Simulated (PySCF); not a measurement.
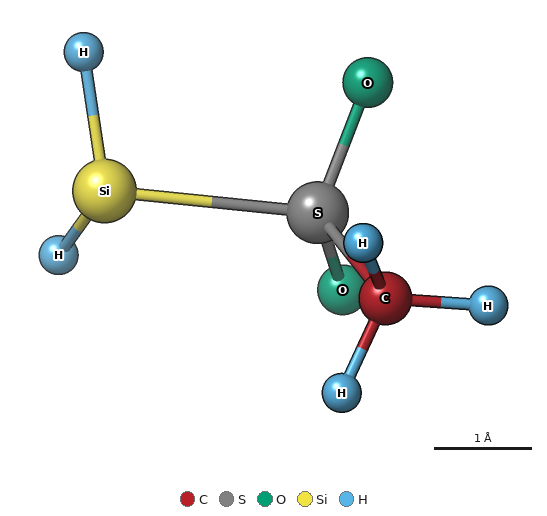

Fig. 1: The structure as given in the input (ball-and-stick view, seen at a tilt). Bond lengths as drawn: C–H 1.08 Å, C–S 1.83 Å, H–Si 1.46 Å, O–S 1.45 Å and S–Si 2.23 Å.

## Run report: CH$_{5}$O$_{2}$SSi, property calculation

- system: CH$_{5}$O$_{2}$SSi, multiplicity 2, SMILES CS(=O)(=O)[SiH2]
- method: HF/3-21G, UHF (PySCF 2.14.0)

The geometry comes from this level: GFN2-xTB.

## The program's output
```
WARN: HOMO -0.146575878530407 >= LUMO -0.146575878530407

converged SCF energy = -872.094610045115  <S^2> = 0.75449431  2S+1 = 2.0044893
Final energy -872.0946100451154
**** MO energy ****
                             alpha | beta                alpha | beta
MO #1   energy= -91.5427225170796  | -91.5425268156112  occ= 1 | 1
MO #2   energy= -68.3505709162869  | -68.3442392979844  occ= 1 | 1
MO #3   energy= -20.4069152456173  | -20.4054217724187  occ= 1 | 1
MO #4   energy= -20.4064925325354  | -20.4049778482814  occ= 1 | 1
MO #5   energy= -11.2290684995646  | -11.2294552262693  occ= 1 | 1
MO #6   energy= -9.13816278984436  | -9.13790194444306  occ= 1 | 1
MO #7   energy= -6.81419414199096  | -6.81438808930397  occ= 1 | 1
MO #8   energy= -6.81099279327863  | -6.81063132675921  occ= 1 | 1
MO #9   energy= -6.81029195362508  | -6.80956506789813  occ= 1 | 1
MO #10  energy= -6.16804500153714  | -6.15852845032349  occ= 1 | 1
MO #11  energy= -4.26867264958102  | -4.2560587008152   occ= 1 | 1
MO #12  energy= -4.26056949363871  | -4.25487955656235  occ= 1 | 1
MO #13  energy= -4.25986055294884  | -4.24429080016616  occ= 1 | 1
MO #14  energy= -1.46990539776343  | -1.46651092099869  occ= 1 | 1
MO #15  energy= -1.33350031624888  | -1.32898452377356  occ= 1 | 1
MO #16  energy= -1.05543746889141  | -1.05522138598192  occ= 1 | 1
MO #17  energy= -0.890013099681773 | -0.87453710132795  occ= 1 | 1
MO #18  energy= -0.766538678906524 | -0.742546861730209 occ= 1 | 1
MO #19  energy= -0.670193915614406 | -0.653276858515138 occ= 1 | 1
MO #20  energy= -0.655212657466777 | -0.650524819095515 occ= 1 | 1
MO #21  energy= -0.644460903522718 | -0.64413640060639  occ= 1 | 1
MO #22  energy= -0.597748475438376 | -0.594277006756215 occ= 1 | 1
MO #23  energy= -0.578759225363905 | -0.573913771180563 occ= 1 | 1
MO #24  energy= -0.540932013320732 | -0.531419779650129 occ= 1 | 1
MO #25  energy= -0.460918891070845 | -0.448130272827946 occ= 1 | 1
MO #26  energy= -0.434565081265119 | -0.428832511680656 occ= 1 | 1
MO #27  energy= -0.429001242168365 | -0.428165214648633 occ= 1 | 1
MO #28  energy= -0.418532730189293 | -0.376308856556333 occ= 1 | 1
MO #29  energy= -0.360012243565053 | -0.0152272412295589 occ= 1 | 0
MO #30  energy= 0.0706636252325876 | 0.0987653929553964 occ= 0 | 0
MO #31  energy= 0.145240948453148  | 0.171488747298283  occ= 0 | 0
MO #32  energy= 0.170879593029988  | 0.184052867594819  occ= 0 | 0
MO #33  energy= 0.255259981789427  | 0.256922088732396  occ= 0 | 0
MO #34  energy= 0.269444837371273  | 0.2763875982283    occ= 0 | 0
MO #35  energy= 0.276817172933635  | 0.278226330350638  occ= 0 | 0
MO #36  energy= 0.293944727716568  | 0.296553074012504  occ= 0 | 0
MO #37  energy= 0.349115845746704  | 0.355562251268213  occ= 0 | 0
MO #38  energy= 0.349949899907065  | 0.359881012939711  occ= 0 | 0
MO #39  energy= 0.410259228877983  | 0.425616877913107  occ= 0 | 0
MO #40  energy= 0.442676503009642  | 0.457776757543985  occ= 0 | 0
MO #41  energy= 0.444794060093969  | 0.493069912812665  occ= 0 | 0
MO #42  energy= 0.48188087822412   | 0.516332539471543  occ= 0 | 0
MO #43  energy= 0.697302098630314  | 0.69985492768337   occ= 0 | 0
MO #44  energy= 0.747199119549126  | 0.751775137436548  occ= 0 | 0
MO #45  energy= 0.794632047270365  | 0.79659009930164   occ= 0 | 0
MO #46  energy= 0.847307722948363  | 0.854581086967029  occ= 0 | 0
MO #47  energy= 0.973209190940982  | 0.972259529430713  occ= 0 | 0
MO #48  energy= 0.974884221335604  | 0.975922734549617  occ= 0 | 0
MO #49  energy= 1.00997831628189   | 1.01204083008429   occ= 0 | 0
MO #50  energy= 1.28538231519496   | 1.28619815842754   occ= 0 | 0
MO #51  energy= 1.28930632415089   | 1.29201751834868   occ= 0 | 0
MO #52  energy= 1.29984145288695   | 1.29990897432184   occ= 0 | 0
MO #53  energy= 1.33847722566226   | 1.33871840589422   occ= 0 | 0
MO #54  energy= 1.34141203388701   | 1.34384718974615   occ= 0 | 0
MO #55  energy= 1.85025159473182   | 1.85729214381293   occ= 0 | 0
MO #56  energy= 1.91618934812706   | 1.91712096465162   occ= 0 | 0
MO #57  energy= 1.93762057175182   | 1.93856848927864   occ= 0 | 0
MO #58  energy= 1.95960695793368   | 1.96163951543925   occ= 0 | 0
MO #59  energy= 1.97259799992048   | 1.97383389716835   occ= 0 | 0
MO #60  energy= 1.99257902515035   | 1.99421776557806   occ= 0 | 0
MO #61  energy= 2.10549005242429   | 2.11155321111643   occ= 0 | 0
MO #62  energy= 3.14548729825264   | 3.14786874734726   occ= 0 | 0
MO #63  energy= 3.41935905276991   | 3.42184100196035   occ= 0 | 0

To work with the spin densities directly, `use mulliken_meta_spin()` only printing them here.

 ** Mulliken spin pop alpha/beta on meta-lowdin orthogonal AOs **
 ** Mulliken Spin Density (per atom)  **
spin density of  0 C =     -0.01096
spin density of  1 S =     -0.00132
spin density of  2 O =      0.03008
spin density of  3 O =      0.02891
spin density of  4 Si =      0.98617
spin density of  5 H =     -0.00097
spin density of  6 H =      0.00056
spin density of  7 H =      0.00055
spin density of  8 H =     -0.01640
spin density of  9 H =     -0.01663
 ** Mulliken pop alpha/beta on meta-lowdin orthogonal AOs **
 ** Mulliken atomic charges   ( Nelec_alpha | Nelec_beta ) **
charge of  0C =     -0.43593  (     3.21249      3.22345 )
charge of  1S =      1.51382  (     7.24243      7.24375 )
charge of  2O =     -0.85029  (     4.44019      4.41010 )
charge of  3O =     -0.85010  (     4.43951      4.41059 )
charge of  4Si =      0.30642  (     7.33987      6.35370 )
charge of  5H =      0.14793  (     0.42555      0.42652 )
charge of  6H =      0.12788  (     0.43634      0.43578 )
charge of  7H =      0.12702  (     0.43676      0.43622 )
charge of  8H =     -0.04343  (     0.51352      0.52991 )
charge of  9H =     -0.04332  (     0.51335      0.52997 )
Dipole moment(X, Y, Z, Debye): -4.75044,  3.88498,  0.56090
Traceless quadrupole moment (Debye*A):
```

This output came from the following input.

## The input (run.py)
```python
from pyscf import gto

molecule = gto.Mole()
molecule.atom = 'input.xyz'
molecule.basis = '3-21g'
molecule.verbose = 3
molecule.max_memory = 1860
molecule.spin = 1
molecule.build()

calc0 = molecule.UHF()
calc0.conv_tol = 1e-10
calc0.kernel()
if not calc0.converged:
    calc0 = calc0.newton().run(calc0.mo_coeff, calc0.mo_occ)

energy = calc0.e_tot
print('Final energy', energy)
calc0.analyze()
quad = calc0.quad_moment()
```

## File input.xyz
```
10
CH5O2SSi
C     -1.211790    -1.036520    -0.006900
S      0.480980    -0.339500    -0.056090
O      1.184280    -0.825000     1.115390
O      1.038550    -0.643890    -1.359600
Si     0.539690     1.882420     0.105980
H     -1.132380    -2.111370    -0.113060
H     -1.645210    -0.772910     0.949320
H     -1.765060    -0.607260    -0.832080
H      1.312850     2.136700     1.319790
H      1.198090     2.317340    -1.122750
```

Launch command:
```bash
OMP_NUM_THREADS=1 python run.py
```

## Summary

```tsv
quantity	value
outcome	converged
total energy	−872.094610 hartree
basis functions	63
⟨S²⟩	0.754
dipole moment	6.16 D
hardware	1 thread of Arm Neoverse V2, 24 GiB of memory available, shared host
wall time	1.4 s
peak memory	0.13 GiB
```
